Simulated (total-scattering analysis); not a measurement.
# Neighbours and bond angles in liquid B₂O₃

Liquid B₂O₃ at 1500 K, in a periodic box of 70 atoms; ab initio molecular dynamics, DFT, PBE-D3(BJ), plane waves, PAW, Langevin thermostat, no spin, fixed volume, run in the unnamed code. The density is 1.55 g/cm³, the mean pressure −2.7 GPa. All curves are averages over 1.0 ps. That is long enough for bond lengths and angles, too short for slow changes of the network. It starts from the last frame of a classical run.

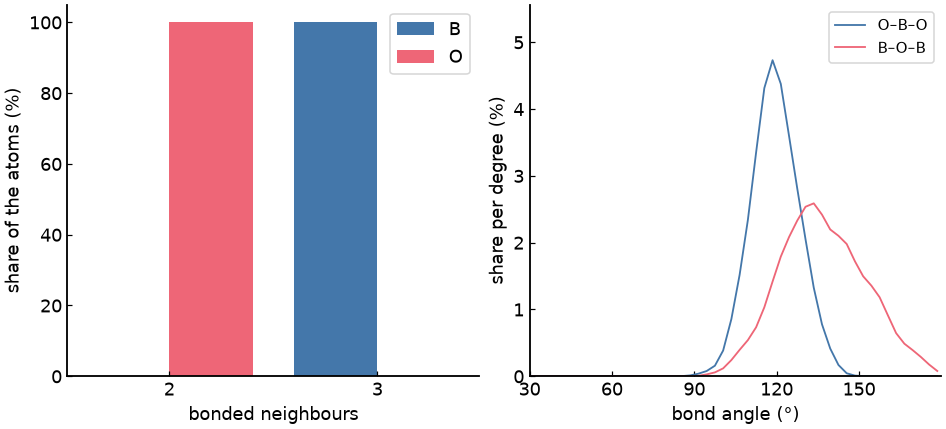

Two atoms count as bonded up to 1.78 Å for B–O, the first minimum of their pair function; no other pairs are counted. All B atoms have three neighbours. All O atoms have two neighbours. The O–B–O angle is most often about 119°, near the 120° in a flat triangle. The B–O–B angle is most often about 133°, the angle at the corner that two polyhedra share.

Values given without a source come from calculations.

Run time: 1.8 h on 4 threads of Arm Neoverse V1, shared host (unnamed code, dynamics of 1305 steps, PBE-D3(BJ), B2O3, 70 atoms, k-mesh 1×1×1, cutoff 420 eV).
